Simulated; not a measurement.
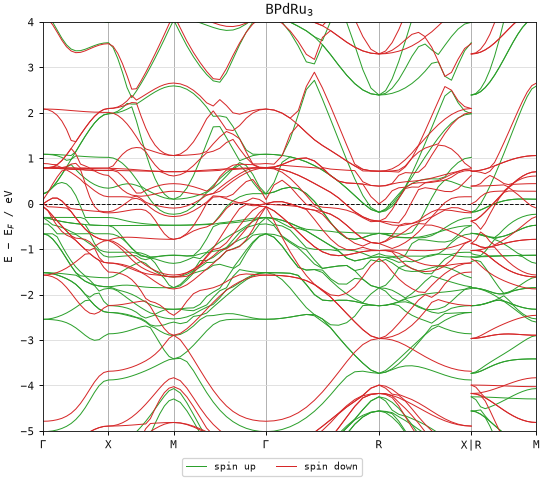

Band structure. Energies are counted from the Fermi level.

### Which Bravais lattice do the labels of the path belong to?

A simple cubic lattice: the path Γ–X–M–Γ–R–X|R–M runs through the special points of its Brillouin zone.

This input was run:

```
crystal:
  lattice:
    - [4.7144255239, 0.0, 0.0]
    - [0.0, 4.7144255239, 0.0]
    - [0.0, 0.0, 4.7144255239]
  atoms:
    - { symbol: B, position: [0.5, 0.5, 0.5], spin: -0.34 }
    - { symbol: Ru, position: [0.0, 0.0, 0.5], spin: 1.71 }
    - { symbol: Ru, position: [0.5, 0.0, 0.0], spin: 1.71 }
    - { symbol: Ru, position: [0.0, 0.5, 0.0], spin: 1.71 }
    - { symbol: Pd, position: [0.0, 0.0, 0.0], spin: 0.58 }
basis:
  ecutwfc: 420
kpoints:
  mp_grid: { grid: [8, 8, 8] }
  band_path:
    path:
      - [[0.0, 0.0, 0.0], [0.0, 0.5, 0.0], [0.5, 0.5, 0.0], [0.0, 0.0, 0.0], [0.5, 0.5, 0.5], [0.0, 0.5, 0.0]]
      - [[0.5, 0.5, 0.5], [0.5, 0.5, 0.0]]
    npoints: 14
hamiltonian:
  xc: pbe
scf:
  occupations: { method: gaussian, width: 0.1 }
  n_extra_bands: 12
output:
  forces: true
  stress: true
  eigenvalues: true
  populations: true
  dos: { projected: true, de: 0.02, nscf_kmesh: { grid: [10, 10, 10] } }
  bader: true
  write_density: true
  write_potential: true
  elf: true
  volumetric_format: npy
magnetization:
  spin_polarized: true
checkpoint:
  read: start.run
  write: ck
  compress: false
  write_wavefunctions: false
  write_every: 100000
```

Launched with:
```bash
dft run input.yaml --threads 1 --pin off --max-ram 2560MiB --backend cpu --events-out ev --progress --plain --runs-dir out
```

### Metal, semiconductor or insulator?

A metal: bands cross the Fermi level along this path.

### On which lines of the path do bands cross the Fermi level?

Bands cross the Fermi level on every line of the path.

### Which levels at M lie nearest to the Fermi level?

At M the nearest levels lie 0.10 eV below and 0.10 eV above the Fermi level.

The structure is an invented one, so it need not be a known or stable phase.

The run behind this (5 atoms in its input, 2 SCF iterations) needed 1.9 min on one thread of Intel Xeon at 2.7 GHz, with a peak memory of 0.65 GiB. The host was shared with other jobs. The program was a development build.
